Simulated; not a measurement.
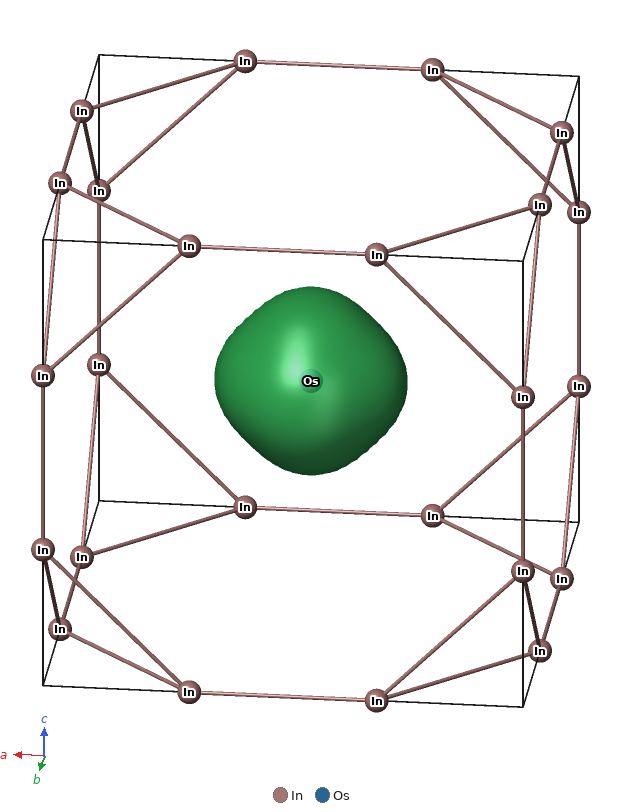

Figure 1: In6Os. Isosurface of the spin density at +0.08 e/Å³ (green), seen at an oblique angle. Sticks mark near contacts.

Space group Pm-3m; a structure generated by program, which may or may not match a known phase; spin-polarised.

These are results of DFT PBE, scalar-relativistic, plane waves, PAW, not measurements.

### Describe the spin distribution.

The spin density sits on Os: +3.9 μB in one cell of 7 atoms: parallel moments, as they must be, since the calculation's own cell holds one magnetic site. The cell of the calculation (7 atoms) carries 4.3 μB of net spin moment.

Cost: the PBE cell relaxation behind this (7 atoms in its input) took 1.8 min (wall time) on one thread of AMD EPYC 7B13 (Zen 3), with a peak memory of 1 GiB. The host was shared, and the program was a development build.
